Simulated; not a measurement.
This input was run:

```
crystal:
  lattice:
    - [0.0, 5.33290216, 0.0]
    - [5.33290216, 0.0, 0.0]
    - [2.66645108, 2.66645108, -5.26433418]
  atoms:
    - { symbol: Zn, position: [0.75, 0.25, 0.5] }
    - { symbol: Zn, position: [0.25, 0.75, 0.5] }
    - { symbol: Ga, position: [0.0, 0.0, 0.0] }
    - { symbol: Mn, position: [0.5, 0.5, 0.0] }
    - { symbol: S, position: [0.62745, 0.62745, 0.25288] }
    - { symbol: S, position: [0.37255, 0.88033, 0.74712] }
    - { symbol: S, position: [0.11967, 0.11967, 0.25288] }
    - { symbol: S, position: [0.88033, 0.37255, 0.74712] }
kpoints:
  mp_grid: { grid: [4, 4, 4], shift: [0.0, 0.0, 0.5] }
  band_path:
    path:
      - [0.0, 0.0, 0.0]
      - [0.5, 0.5, 0.5]
      - [0.5, 0.5, 0.25]
      - [0.0, 0.5, 0.0]
      - [0.0, 0.0, 0.0]
      - [0.0, 0.0, -0.5]
      - [0.0, 0.37172254, -0.31413873]
    npoints: 8
magnetization:
  spin_polarized: true
scf:
  occupations: { method: fermi_dirac, width: 0.0991 }
  lower_state_search: "off"
  max_iter: 200
hamiltonian:
  pseudopotentials: { kind: paw }
  xc: r2scan
  hubbard:
    projectors: all-electron-ortho-atomic
    sites: [{ species: Mn, l: d, u_eff: 6.23 }]
basis:
  ecutwfc: 500
  fft_grid_basis: typed
output:
  forces: true
  stress: true
  eigenvalues: true
  bader: true
  populations: true
  elf: true
  write_potential: true
  volumetric_format: npy
  dos:
    e_range: [-12, 8]
    de: 0.05
    projected: { site_lists: { Ga: [Ga], Mn: [Mn], S: [S], Zn: [Zn] } }
checkpoint:
  read: saved_state
```

What Bader charges does it give?

The Bader charges are Mn +1.24 e, Ga +1.10 e, Zn +0.94 e and S −1.05 e. Summed over the cell, Zn gives up most (1.9 e) and S takes most (4.2 e). The largest moments sit on Mn, up to 4.5 μB; the cell's net moment is 4.2 μB.

The structure was built from a prototype or by substitution, so it need not be a known phase. The atoms aren't at rest in this cell (largest force 0.6 eV/Å), so the relaxed material can differ. The cell is at 11 GPa in this functional.

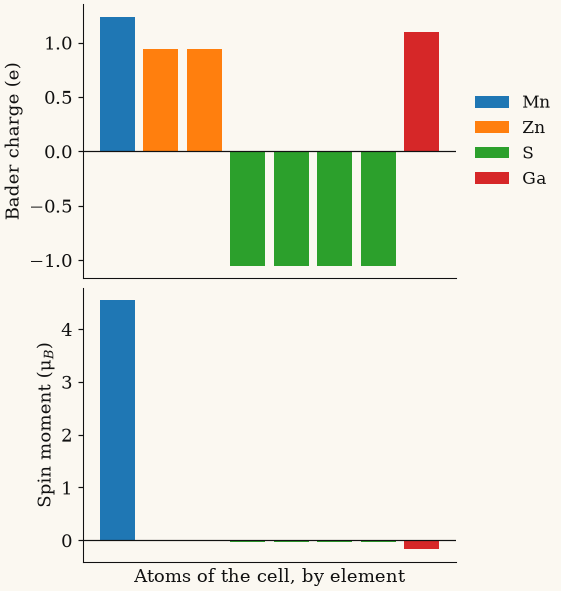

Bader charges of the atoms (positive: electrons lost), with their spin moments below.

Source: calculation with the program.

Time and hardware: the run behind this (8 atoms in its input) took 2.7 min of wall time on one thread (processor not recorded). The program was a development build.
